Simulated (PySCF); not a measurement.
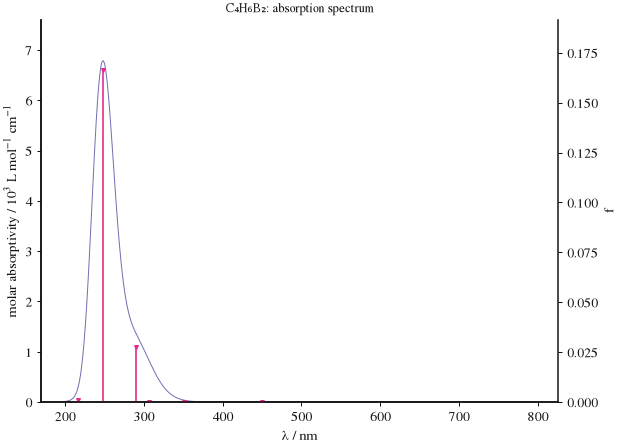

Computed absorption of C₄H₆B₂, SMILES B1C=CBC=C1. Vertical TDDFT excitations, PBE0/def2-SVPD (IEF-PCM chloroform), PySCF, at a PBE0-D3(BJ)/def2-SVP geometry (no frequency check). Only the first 6 singlet excitations are included; each is broadened by a Gaussian of 1/e half-width 0.40 eV. Sticks give oscillator strengths (right axis).

Where is the lowest singlet, and is it bright?

Answer. S1 lies at 2.76 eV (450 nm) with f = 0.000, mainly HOMO → LUMO (96 %); it is dark or nearly so.

Where is the maximum of the broadened curve, and how high is it?

Answer. At about 5.0 eV (248 nm), with ε near 6800 L mol⁻¹ cm⁻¹.

Caveats: core orbitals are frozen in the response.

Time and hardware: the TDDFT PBE0/def2-SVPD run behind this (12 atoms in its input) took 22 s of wall time on one thread (processor not recorded).
